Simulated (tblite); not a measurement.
## C3H8BrN2Si: frequency calculation

- system: C3H8BrN2Si, multiplicity 2
- method: GFN2-xTB harmonic vibrations, gas phase (tblite 0.8.0)

It belongs to a series of runs on one base structure; here: H removed from Si.

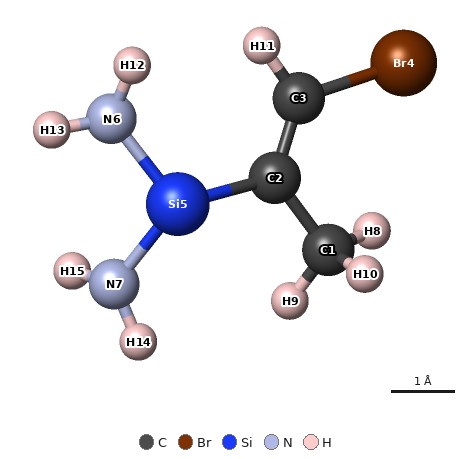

**Figure 1.** The structure (ball-and-stick view, seen at a tilt; atoms are numbered from 1 in the order of the input). Bond lengths as drawn: Br–C 1.91 Å, C–C 1.33 to 1.50 Å, C–H 1.08 to 1.09 Å, C–Si 1.88 Å, H–N 1.01 Å and N–Si 1.72 to 1.73 Å.

## Input file
```
{"job": {"kind": "ir", "xc": "GFN2-xTB", "basis": "xTB"}, "charge": 0, "multiplicity": 2}
C     -1.743493    -0.016403    -0.943727
C     -0.751986     0.295992     0.134412
C     -1.111303     0.769788     1.326055
Br    -2.915818     1.130757     1.853582
Si     1.064172     0.235717    -0.341821
N      2.079528     0.244666     1.058793
N      1.638403    -1.101345    -1.264210
H     -2.723157    -0.230843    -0.521209
H     -1.420390    -0.876338    -1.528082
H     -1.846416     0.830200    -1.622767
H     -0.417073     1.007133     2.112339
H      2.024430     1.016842     1.701116
H      3.040119    -0.029894     0.932294
H      1.209799    -1.315555    -2.148940
H      1.868771    -1.952726    -0.769748
```

The first line tells a small driver script what to run in tblite; the rest is the geometry in Å.

Machine: 1 CPU thread, shared host.

Run as:
```bash
OMP_NUM_THREADS=1 python <driver script> task.json out
```

## The program's output
```
mode    cm-1     km/mol
  1     -23.5      0.28
  2      36.6      0.18
  3      96.2      3.06
  4     109.4      3.48
  5     174.9      6.63
  6     181.2     10.59
  7     198.7      6.27
  8     213.2      2.48
  9     238.9      5.48
 10     245.1      0.85
 11     340.6      2.01
 12     422.3      6.84
 13     474.9    242.05
 14     534.9    177.39
 15     638.8      3.20
 16     695.9      0.51
 17     714.2      9.77
 18     777.4      7.53
 19     800.3     15.14
 20     893.0    243.28
 21     924.7    166.91
 22     996.5     13.08
 23    1035.1      1.52
 24    1124.1      8.92
 25    1248.1     60.25
 26    1404.9     10.43
 27    1477.6      4.62
 28    1483.6      5.79
 29    1499.3     52.47
 30    1516.9     52.72
 31    1563.7     19.51
 32    2994.7     18.27
 33    3016.3     22.55
 34    3029.6     21.29
 35    3107.2     31.36
 36    3398.8      8.70
 37    3484.6     10.81
 38    3510.5      4.14
 39    3524.2      0.75
```

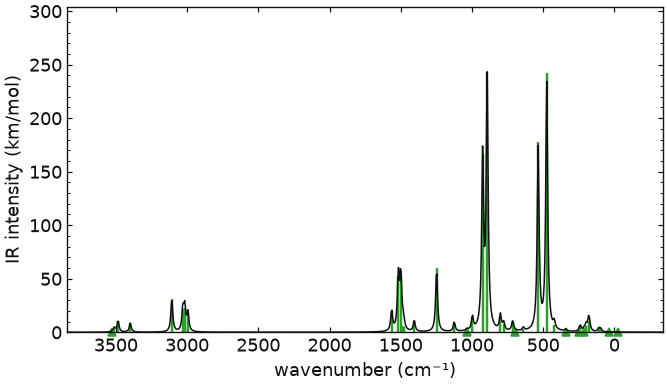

**Figure 2.** Harmonic infrared spectrum, unscaled: sticks (degenerate modes added up, dark ones marked on the axis) with a Lorentzian envelope of 16 cm⁻¹ full width, scaled to the tallest stick; imaginary modes are drawn at negative wavenumbers. 39 modes from 24i to 3524 cm⁻¹, 1 imaginary beyond 8i (24i cm⁻¹): not a clean minimum; so soft a mode can be a shallow saddle, an incomplete relaxation or noise of the force constants. The strongest line is at 893 cm⁻¹ (243 km/mol).

## Results in brief

| quantity | value |
| --- | --- |
| outcome | converged |
| total energy | −601.3531 eV |
| zero-point energy | 68.8010 kcal/mol |
| wall time | 0.58 s |
| peak memory | 0.18 GiB |

Hardware: one thread of Arm Neoverse V1. The machine was shared with other jobs.
